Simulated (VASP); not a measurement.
**A slab model of Nb(110)**

Wanted: what it costs to take an electron out of Nb(110), held as cut.

Calculated with VASP 6.6.1; LDA; plane waves and PAW (Nb_pv).

## Step 1: Starting point

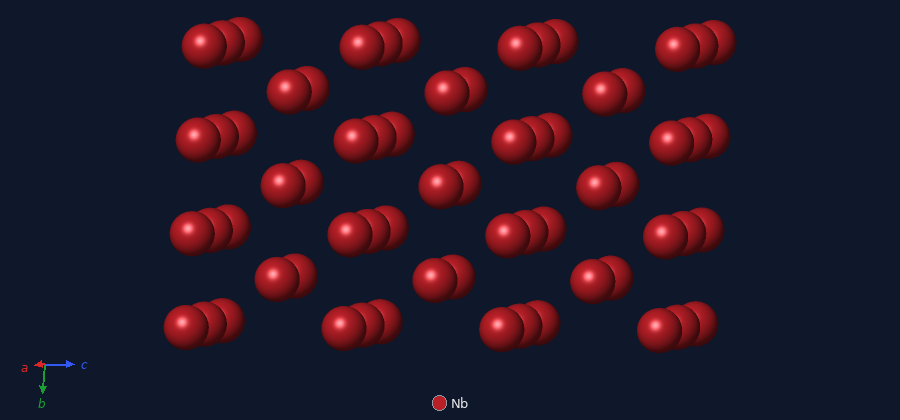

Start, viewed from the side, with the c axis across the page; niobium red. 2×3×1 cells are drawn. Some periodic images of atoms are drawn too.

The cell holds 7 atoms: 7 Nb. Its edges and angles: a = 2.858 Å, b = 2.858 Å, c = 32.001 Å, α = 90.0°, β = 90.0°, γ = 70.5°. Vacuum lies along c.

As a file:

```
Nb
1.0
     2.33345   -1.65000    0.00000
     2.33345    1.65000    0.00000
     0.00000    0.00000   32.00071
Nb
7
Direct
  0.00000 0.00000 0.28124
  0.50000 0.50000 0.35416
  0.00000 0.00000 0.42708
  0.50000 0.50000 0.50000
  0.00000 0.00000 0.57292
  0.50000 0.50000 0.64584
  0.00000 0.00000 0.71876
```

## Step 2: Vacuum level and density of states

A static run writes the electrostatic potential without exchange and correlation (LVHAR), which is flat in the vacuum and gives the level to count from. The dipole correction cancels the field that unlike faces would set up across the vacuum.

File INCAR:

```
SYSTEM = Nb
PREC = Normal
ENCUT = 300
EDIFF = 1E-06
NELM = 120
ISMEAR = -1
SIGMA = 0.1
LREAL = .FALSE.
ALGO = Fast
GGA = CA
NBANDS = 58
LASPH = .TRUE.
LORBIT = 11
LWAVE = .FALSE.
LCHARG = .TRUE.
IDIPOL = 3
LDIPOL = .TRUE.
DIPOL = 0.5 0.5 0.5
LVHAR = .TRUE.
LVACPOTAV = .TRUE.
LELF = .TRUE.
NEDOS = 1500
```

File POSCAR:

```
Nb
1.0
    2.3334523779     -1.6500000000      0.0000000000
    2.3334523779      1.6500000000      0.0000000000
    0.0000000000      0.0000000000     32.0007142675
Nb
7
Direct
    0.0000000000      0.0000000000      0.2812437224
    0.5000000000      0.5000000000      0.3541624816
    0.0000000000      0.0000000000      0.4270812408
    0.5000000000      0.5000000000      0.5000000000
    0.0000000000      0.0000000000      0.5729187592
    0.5000000000      0.5000000000      0.6458375184
    0.0000000000      0.0000000000      0.7187562776
```

File KPOINTS:

```
Automatic mesh
0
Gamma
18 18 1
0 0 0
```

File KPOINTS_OPT:

```
Line mode
14
Line-mode
Reciprocal
  0.00000000   0.00000000   0.00000000 GAMMA
  0.37500000  -0.37500000   0.00000000 X

  0.37500000  -0.37500000   0.00000000 X
  0.62500000   0.37500000   0.00000000 A1

  0.62500000   0.37500000   0.00000000 A1
  0.50000000   0.50000000   0.00000000 Y

  0.50000000   0.50000000   0.00000000 Y
  0.00000000   0.00000000   0.00000000 GAMMA
```

The projector-augmented-wave data sets are Nb_pv (LDA family, release 64).

Command:

```bash
mpirun -np 2 vasp_std
```

The log of the run:

```text
[banner, memory and clock lines left out]
running    2 mpi-ranks, on    1 nodes
 distrk:  each k-point on    2 cores,    1 groups
 distr:  one band on    1 cores,    2 groups

 POSCAR found type information on POSCAR Nb
 POSCAR found :  1 types and       7 ions
 LDA part: xc-table for (Slater(with rela. corr.)+CA(PZ))
 , standard interpolation
 POSCAR, INCAR and KPOINTS ok, starting setup
 FFT: planning ... GRIDC
 FFT: planning ... GRID_SOFT
 FFT: planning ... GRID
 WAVECAR not read
 entering main loop
       N       E                     dE             d eps       ncg     rms          rms(c)
DAV:   1     0.667319463615E+03    0.66732E+03   -0.31692E+04 12372   0.868E+02
DAV:   2    -0.431930809564E+02   -0.71051E+03   -0.68531E+03 10734   0.421E+02
DAV:   3    -0.799456810398E+02   -0.36753E+02   -0.33090E+02 13660   0.815E+01
DAV:   4    -0.821871893083E+02   -0.22415E+01   -0.21644E+01 14334   0.186E+01
DAV:   5    -0.822642678198E+02   -0.77079E-01   -0.76664E-01 14686   0.312E+00    0.466E+01
RMM:   6    -0.158977761779E+03   -0.76713E+02   -0.91351E+01 16089   0.243E+01    0.344E+01
RMM:   7    -0.192447140858E+03   -0.33469E+02   -0.72852E+01 16016   0.287E+01    0.410E+01
RMM:   8    -0.885168993915E+02    0.10393E+03   -0.24319E+01 14896   0.210E+01    0.245E+01
RMM:   9    -0.778913239787E+02    0.10626E+02   -0.37791E+00 12764   0.990E+00    0.141E+01
RMM:  10    -0.763894640253E+02    0.15019E+01   -0.18299E+00 14649   0.440E+00    0.837E+00
RMM:  11    -0.764307757814E+02   -0.41312E-01   -0.43490E-01 15736   0.220E+00    0.950E+00
RMM:  12    -0.761983507737E+02    0.23243E+00   -0.19511E-01 15657   0.157E+00    0.926E+00
RMM:  13    -0.758555812018E+02    0.34277E+00   -0.46416E-01 16233   0.298E+00    0.724E+00
RMM:  14    -0.757597876150E+02    0.95794E-01   -0.29275E-01 16073   0.228E+00    0.432E+00
RMM:  15    -0.757424123516E+02    0.17375E-01   -0.39522E-02 15776   0.843E-01    0.239E+00
RMM:  16    -0.757953319023E+02   -0.52920E-01   -0.12123E-01 16289   0.158E+00    0.192E+00
RMM:  17    -0.757866016949E+02    0.87302E-02   -0.60130E-03 15026   0.395E-01    0.154E+00
RMM:  18    -0.757573926503E+02    0.29209E-01   -0.21383E-02 15551   0.671E-01    0.927E-01
RMM:  19    -0.757384613404E+02    0.18931E-01   -0.47150E-02 16774   0.937E-01    0.491E-01
RMM:  20    -0.757381900875E+02    0.27125E-03   -0.37608E-03 16500   0.272E-01    0.435E-01
RMM:  21    -0.757378493216E+02    0.34077E-03   -0.77957E-04 15518   0.121E-01    0.339E-01
RMM:  22    -0.757374016147E+02    0.44771E-03   -0.56102E-04 15463   0.886E-02    0.157E-01
RMM:  23    -0.757374026718E+02   -0.10571E-05   -0.20418E-04 16108   0.505E-02    0.671E-02
RMM:  24    -0.757375221876E+02   -0.11952E-03   -0.93114E-05 15743   0.357E-02    0.416E-02
RMM:  25    -0.757375911796E+02   -0.68992E-04   -0.30887E-05 14209   0.256E-02    0.440E-02
RMM:  26    -0.757376565803E+02   -0.65401E-04   -0.28198E-05 14074   0.183E-02    0.108E-02
RMM:  27    -0.757376728483E+02   -0.16268E-04   -0.16508E-05 14574   0.147E-02    0.319E-02
RMM:  28    -0.757376770692E+02   -0.42210E-05   -0.42562E-06 11676   0.614E-03    0.244E-02
RMM:  29    -0.757376763428E+02    0.72641E-06   -0.11728E-06  9721   0.482E-03
|                                                                             |
|           W    W    AA    RRRRR   N    N  II  N    N   GGGG   !!!           |
|           W    W   A  A   R    R  NN   N  II  NN   N  G    G  !!!           |
|           W    W  A    A  R    R  N N  N  II  N N  N  G       !!!           |
|           W WW W  AAAAAA  RRRRR   N  N N  II  N  N N  G  GGG   !            |
|           WW  WW  A    A  R   R   N   NN  II  N   NN  G    G                |
|           W    W  A    A  R    R  N    N  II  N    N   GGGG   !!!           |
|                                                                             |
|     Did not find any points to average over, which means that no vacuum     |
|     field-free region was found. Please increase the size of  your cell     |
|     in the dimension of the dipole correction to obtain accurate            |
|     workfunction values.                                                    |
|                                                                             |

   1 F= -.75737676E+02 E0= -.75575372E+02  d E =-.324609E+00
 Start KPOINTS_OPT (optional k-point list driver)
k-point batch [1-56\56]
       N       E                     dE             ncg
DAV:   1    -0.320315636997E+05   -0.13792E+06     7752
DAV:   2    -0.705960819543E+05   -0.38565E+05     6600
DAV:   3    -0.727289733949E+05   -0.21329E+04     8472
DAV:   4    -0.728623775903E+05   -0.13340E+03     8680
DAV:   5    -0.728669622235E+05   -0.45846E+01     8678
DAV:   6    -0.728671690238E+05   -0.20680E+00     9044
DAV:   7    -0.728671751896E+05   -0.61658E-02     8736
DAV:   8    -0.728671755438E+05   -0.35421E-03     8740
DAV:   9    -0.728671755611E+05   -0.17262E-04     6608
DAV:  10    -0.728671755625E+05   -0.14205E-05     5408
DAV:  11    -0.728671755627E+05   -0.21592E-06     4744
```

Elapsed: 7.4 min, on 2 MPI ranks of AMD EPYC 7R43, shared host; peak memory 0.77 GiB; 15 min of CPU time.

Lines that name or quote the potential files are left out of all logs, and their timing lines are given in words.

From OUTCAR (step 2):

```text
ion  position               nearest neighbor table
   1  0.000  0.000  0.281-   2 2.86   2 2.86   2 3.30   2 3.30
   2  0.500  0.500  0.354-   1 2.86   3 2.86   1 2.86   3 2.86   1 3.30   3 3.30   1 3.30   3 3.30

  LATTYP: Found a base centered orthorhombic cell.
 ALAT       =     3.3000000000
 B/A-ratio  =     1.4142135624
 C/A-ratio  =     9.6971861417

 Subroutine GETGRP returns: Found  8 space group operations
 (whereof  8 operations were pure point group operations)

The static configuration has the point symmetry D_2h.

 Found     91 irreducible k-points:

   k-points           NKPTS =     91   k-points in BZ     NKDIM =     91   number of bands    NBANDS=     58

   dimension x,y,z NGX =    12 NGY =   12 NGZ =  140
   dimension x,y,z NGXF=    24 NGYF=   24 NGZF=  280

   ENCUT  =  300.0 eV  22.05 Ry    4.70 a.u.   4.04  4.04 45.19*2*pi/ulx,y,z

   NELECT =      77.0000    total number of electrons

 k-points in reciprocal lattice and weights: Automatic mesh
   0.00000000  0.00000000  0.00000000       0.003
   0.05555556  0.00000000  0.00000000       0.012
   0.11111111  0.00000000  0.00000000       0.012
   0.16666667  0.00000000  0.00000000       0.012
   0.22222222  0.00000000  0.00000000       0.012
   0.27777778  0.00000000  0.00000000       0.012
   0.33333333  0.00000000  0.00000000       0.012
   0.38888889  0.00000000  0.00000000       0.012
   0.44444444  0.00000000  0.00000000       0.012
[...]
-0.44444444  0.44444444  0.00000000       0.006
   0.50000000  0.50000000  0.00000000       0.003

 dipolmoment           0.000000      0.000000      0.000000 electrons x Angstroem

 average (electrostatic) potential at core
       1 -39.8980       2 -39.5767       3 -39.5028       4 -39.4728       5 -39.5028
       6 -39.5767       7 -39.8980

 E-fermi :   0.2665

 k-point     1 :       0.0000    0.0000    0.0000
  band No.  band energies     occupation
    ...
     33      -0.2300      1.98614
     34      -0.1895      1.97929
     35      -0.1352      1.96464
     36       0.1548      1.50700
     37       0.3013      0.82762
     38       0.3835      0.47379
     39       0.4619      0.24827
     40       0.5326      0.13062
     41       0.7204      0.02115
     42       0.7814      0.01154
    ...

 k-point     2 :       0.0556    0.0000    0.0000
  band No.  band energies     occupation
    ...
     34      -0.2232      1.98517
     35      -0.1497      1.96934
     36       0.1591      1.49077
     37       0.1880      1.37340
     38       0.3183      0.74684
     39       0.4388      0.30304
     40       0.5607      0.10028
     41       0.6445      0.04462
     42       0.7503      0.01573
     43       1.2469      0.00011
    ...

 k-point     3 :       0.1111    0.0000    0.0000
  band No.  band energies     occupation
    ...
     36      -0.0587      1.92552
     37       0.0612      1.77248
     38       0.2772      0.94681
     39       0.3004      0.83201
     40       0.3324      0.68182
     41       0.7555      0.01493
     42       0.8469      0.00601
     43       0.9443      0.00227
     44       1.4461      0.00002
     45       1.4656      0.00001
    ...

  Total       -9.9965578     -8.4910889     -6.3862842     -0.0000000      0.0000000      0.0000000
  in kB      -64.9962811    -55.2079238    -41.5227657     -0.0000000      0.0000000      0.0000000
  external PRESSURE =     -53.9089902 kB  Pullay stress =       0.0000000 kB

  energy-cutoff  :      300.00
  volume of cell :      246.42
      direct lattice vectors                 reciprocal lattice vectors
     2.333452378 -1.650000000  0.000000000     0.214274782 -0.303030303  0.000000000
     2.333452378  1.650000000  0.000000000     0.214274782  0.303030303  0.000000000
     0.000000000  0.000000000 32.000714268     0.000000000  0.000000000  0.031249302

 POSITION                                       TOTAL-FORCE (eV/Angst)
 -----------------------------------------------------------------------------------
      0.00000      0.00000      9.00000        -0.000000      0.000000      0.678948
      2.33345      0.00000     11.33345        -0.000000      0.000000     -0.402880
      0.00000      0.00000     13.66690         0.000000      0.000000      0.027506
      2.33345      0.00000     16.00036         0.000000      0.000000      0.000000
      0.00000      0.00000     18.33381         0.000000      0.000000     -0.027506
      2.33345      0.00000     20.66726        -0.000000      0.000000      0.402880
      0.00000      0.00000     23.00071         0.000000      0.000000     -0.678948
 -----------------------------------------------------------------------------------
    total drift:                                0.000000      0.000000      0.000000

  FREE ENERGIE OF THE ION-ELECTRON SYSTEM (eV)
  ---------------------------------------------------
  free  energy   TOTEN  =       -75.7376763428 eV

  energy  without entropy=      -75.4130670397  energy(sigma->0) =      -75.57537169

 vacuum level on the upper side and lower side of the slab         5.067         5.067

 total charge
# of ion       s       p       d       tot
------------------------------------------
    1        0.417   6.191   3.109   9.718
    2        0.433   6.316   3.137   9.886
    3        0.435   6.310   3.156   9.901
    4        0.435   6.302   3.171   9.908
    5        0.435   6.310   3.156   9.901
    6        0.433   6.316   3.137   9.886
    7        0.417   6.191   3.109   9.718
--------------------------------------------------
tot          3.006  43.937  21.973  68.917

[... 3 further parts left out ...]
```

This run has no spin polarisation. Its electron count is odd, so without a moment it is a metal by construction.

This step gave:

```yaml
electronic_cycles: 29
electrons: 77
free_energy_toten: -75.7377 eV
energy_at_zero_smearing: -75.5754 eV
fermi_energy: 0.2665 eV
metallic: yes
dos_at_the_fermi_level: 10.13 states/eV/cell
dipole_moment: 0, 0, 0 e·Å
vacuum_levels: 5.067, 5.067 eV
work_functions_of_the_upper_and_lower_face: 4.801, 4.801 eV
```

The electronic bands at the labelled points (eV, zero at the Fermi level; # counts the bands kept):

| point | #13 | #14 | #15 | #16 | #17 | #18 | #19 | #20 |
| --- | --- | --- | --- | --- | --- | --- | --- | --- |
| Γ | -0.46 | -0.40 | -0.11 | 0.03 | 0.12 | 0.20 | 0.27 | 0.45 |
| X | -1.42 | -1.33 | -0.78 | -0.68 | 0.00 | 0.13 | 0.95 | 1.15 |
| A1 | -1.42 | -1.33 | -0.78 | -0.68 | 0.00 | 0.13 | 0.95 | 1.15 |
| Y | -1.07 | -0.60 | -0.25 | 0.66 | 0.86 | 1.72 | 1.77 | 2.13 |
| Γ | -0.46 | -0.40 | -0.11 | 0.03 | 0.12 | 0.20 | 0.27 | 0.45 |

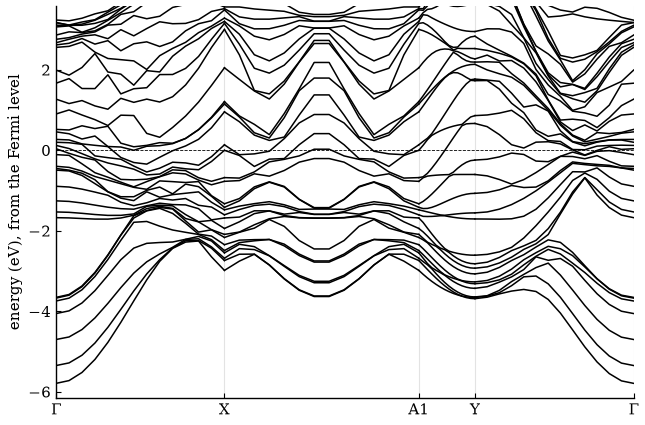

Electronic bands along the path.

The density of states has structure finer than the step of the table below, so its rows give means over 1 eV, whole bins alone (the curve runs from -12.0 to 7.91 eV). Peaks (eV: height): total -2.6: 9.77, -1.4: 13.7, -0.3: 12.2, 3.9: 11.5; Nb s -3.3: 1.35, -0.2: 0.293; Nb p -2.5: 0.618, -1.4: 0.787, -0.2: 1.31; Nb d -2.5: 5.67, -1.4: 10.4, -0.3: 8.06, 3.9: 10.3.

Means over bins of 0.086 eV. The density of states by energy, zero at the Fermi level; means over each step; values in states/eV/cell:

| energy (eV) | total | Nb s | Nb p | Nb d |
| --- | --- | --- | --- | --- |
| -7 | 0 | 0 | 0 | 0 |
| -6 | 0.0712 | 0.0437 | 0.00138 | 1.2e-5 |
| -5 | 0.513 | 0.289 | 0.0280 | 0.00914 |
| -4 | 1.94 | 0.678 | 0.126 | 0.545 |
| -3 | 7.91 | 1.26 | 0.447 | 4.21 |
| -2 | 7.93 | 0.423 | 0.501 | 5.37 |
| -1 | 10.9 | 0.156 | 0.722 | 7.96 |
| 0 | 9.46 | 0.226 | 1.06 | 6.18 |
| 1 | 5.10 | 0.103 | 0.591 | 3.29 |
| 2 | 7.07 | 0.0951 | 0.406 | 5.45 |
| 3 | 10.1 | 0.0864 | 0.278 | 8.69 |
| 4 | 8.73 | 0.132 | 0.240 | 7.70 |
| 5 | 2.96 | 0.0749 | 0.231 | 2.34 |
| 6 | 0.842 | 0.0344 | 0.111 | 0.576 |
| 7 | 0.406 | 0.0222 | 0.0836 | 0.203 |

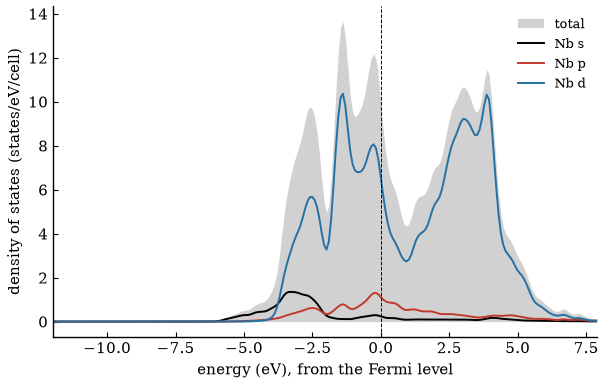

Density of states, plotted against energy.

The planar average of the electrostatic potential oscillates, so the rows of the table below give means over windows of 2.29 Å about each position, cut where the curve ends. Its maxima inside the range that stand out by 2 % of the span (Å: eV): 10.2: -0.862, 12.5: -0.954, 14.9: -0.933, 17.1: -0.933, 19.5: -0.954, 21.8: -0.862. Its minima: 9.0: -8.46, 11.3: -8.35, 13.7: -8.28, 16.0: -8.30, 18.3: -8.28, 20.7: -8.35, 23.0: -8.46.

Zero at the Fermi level. Planar average of the electrostatic potential against height; means over each step:

| height (Å) | planar average of the electrostatic potential (eV) |
| --- | --- |
| 1.15 | 4.80 |
| 3.44 | 4.80 |
| 5.72 | 4.70 |
| 8.02 | -1.84 |
| 10.30 | -4.82 |
| 12.59 | -4.81 |
| 14.88 | -4.80 |
| 17.18 | -4.80 |
| 19.46 | -4.81 |
| 21.75 | -4.82 |
| 24.04 | -1.52 |
| 26.34 | 4.72 |
| 28.62 | 4.80 |
| 30.91 | 4.80 |

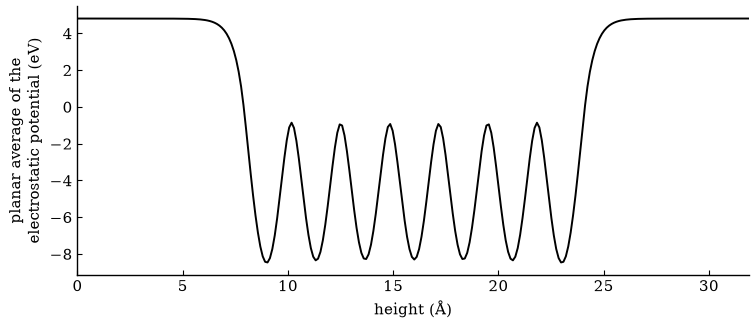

Planar average of the electrostatic potential against height.

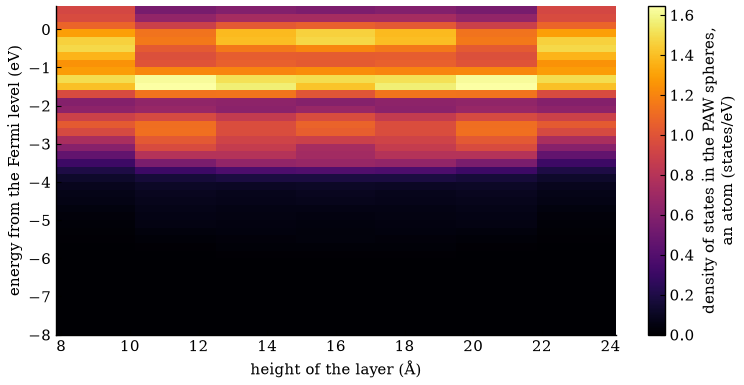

Density of states in the PAW spheres, an atom over height of the layer and energy from the Fermi level.

Force by atom:

| atom | x (eV/Å) | y (eV/Å) | z (eV/Å) | size |
| --- | --- | --- | --- | --- |
| Nb1 | 0.000 | 0.000 | 0.679 | 0.679 |
| Nb2 | 0.000 | 0.000 | -0.403 | 0.403 |
| Nb3 | 0.000 | 0.000 | 0.028 | 0.028 |
| Nb4 | 0.000 | 0.000 | 0.000 | 0.000 |
| Nb5 | 0.000 | 0.000 | -0.028 | 0.028 |
| Nb6 | 0.000 | 0.000 | 0.403 | 0.403 |
| Nb7 | 0.000 | 0.000 | -0.679 | 0.679 |

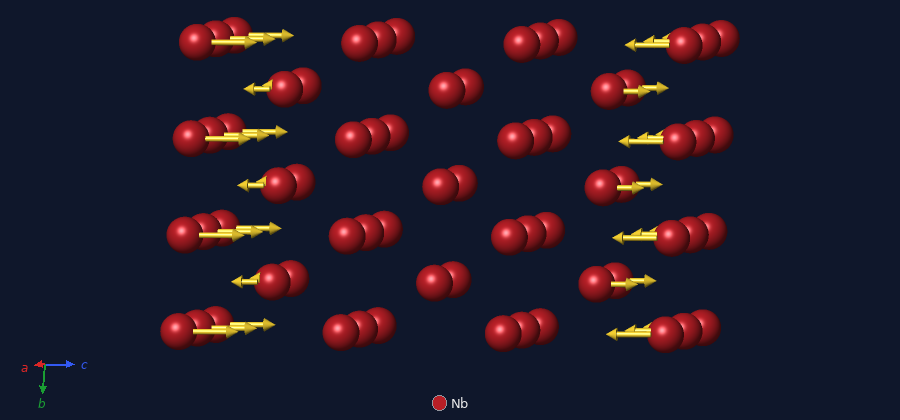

Force as arrows, the longest 0.679 eV/Å. 2×3×1 cells are drawn. Some periodic images of atoms are drawn too.

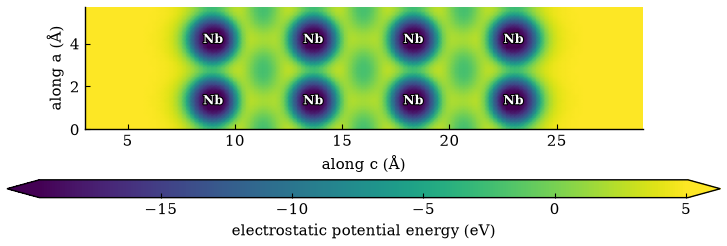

Electrostatic potential energy in the ca plane at fractional y = 0.000, with atoms of Nb within 0.2 Å of it. With pseudopotentials it is smooth inside the atoms' cores, unlike the true potential. The map starts off the cell's origin, so that atoms lie inside it. The far vacuum is left out of the map.

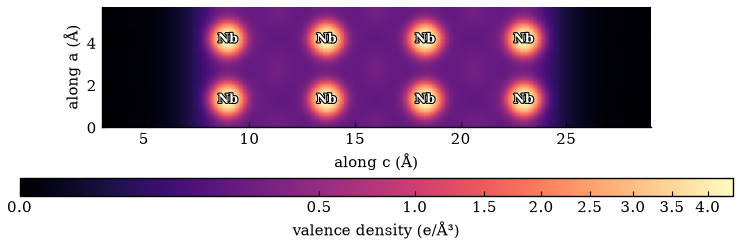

Valence density in the ca plane at fractional y = 0.000, with atoms of Nb within 0.2 Å of it. It is the smooth field of the valence electrons, not physical close to the nuclei. The map starts off the cell's origin, so that atoms lie inside it. The colour scale is stretched toward low values. The far vacuum is left out of the map.

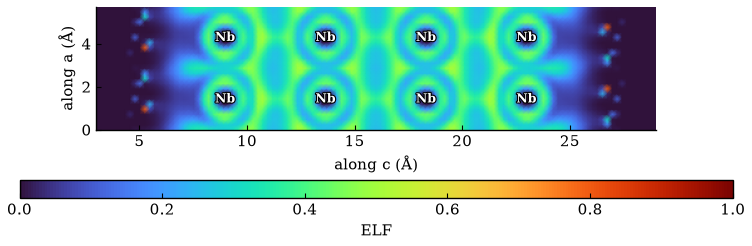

ELF in the ca plane at fractional y = 0.000, with atoms of Nb within 0.2 Å of it. It is the smooth field of the valence electrons, not physical close to the nuclei. The map starts off the cell's origin, so that atoms lie inside it. The far vacuum is left out of the map.

The map of layer states is cut here 0.5 eV above the Fermi level, so it leaves out the states above that.

The vacuum level lies 4.80 eV above the Fermi level at the upper face; both faces agree, as the slab has next to no dipole.

The program found no field-free point at its default tolerance, but its printed level agrees with the flat part of the planar average.

On this mesh the fine structure of the density of states is sampling noise, and high empty states may be cut by the number of bands.

[end of part 1 of 3]

[Lines on the potential files, build, host, timing and source positions are cut from VASP's logs without a mark.]

[Logs are printed without paths, hosts, clocks, repeated set-up lines and the standing remarks that a program may print on its own settings, such as how far it seeks lower states.]

[Hosts, paths, dates, database ids (printed as entryN), source tags and the programs' standing remarks are cut or masked in the printed files.]

[Runs that stopped without an error message from VASP are left out.]

[In band tables of VASP the shares of atoms and orbitals are scaled to a sum of 1 inside the atoms' spheres.]
